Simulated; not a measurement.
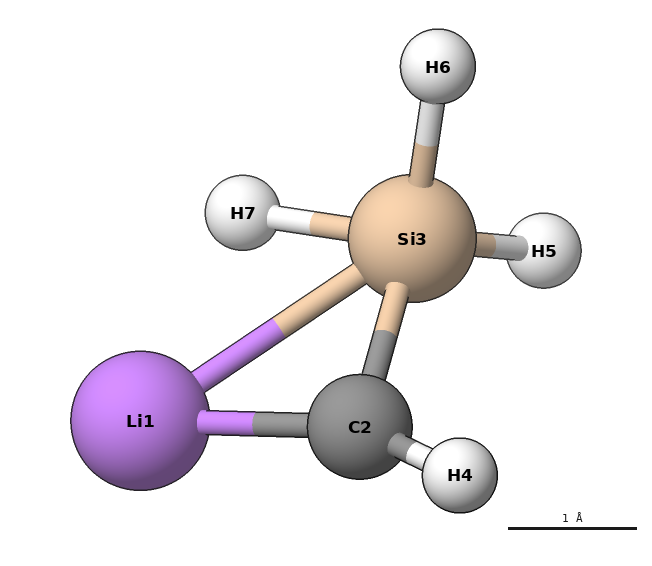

Orthographic view with a scale bar. State: neutral, doublet. The computed structure is the end point of a PBE-D4/def2-SVP optimisation. No frequency run is at hand to confirm it as a minimum.

Reconstruct the coordinates (Å) as seen: x to the right, y up, z towards the viewer, origin at the mean of the atomic positions.

```xyz
7
CH4LiSi
Li  -1.81  -0.96  -0.06
C   -0.09  -1.01   0.78
Si   0.32   0.47  -0.24
H    0.70  -1.39   1.46
H    1.36   0.38  -1.34
H    0.53   1.83   0.42
H   -1.01   0.68  -1.03
```

Run time: the calculation behind this (7 atoms in its input) took 22 s of wall time on 2 threads of Arm Neoverse V2. The host was shared, so the time is rough. The program was a development build.
